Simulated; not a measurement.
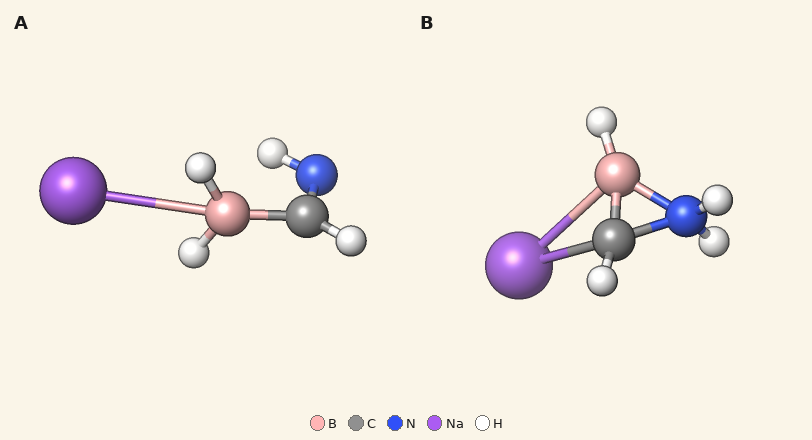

2 stationary structures of one formula. State: charge +1, singlet. Geometries: PBE0-D4/def2-TZVP. Electronic energies: PBE0-D4/def2-TZVPP, without zero-point energy. No frequency run is at hand to confirm each as a minimum. Each is one conformer, not always the lowest.

Question: Rank them by energy, lowest first.

Answer: B is lowest (C1); A lies 58.1 kJ/mol above it (Cs).

Of two timed runs behind this (PBE0-D4/def2-TZVPP; inputs of 8 atoms), the shorter took 3.3 s of wall time and the longer 3.4 s, on 2 threads of Arm Neoverse V1. The hosts were shared, and the program was a development build.
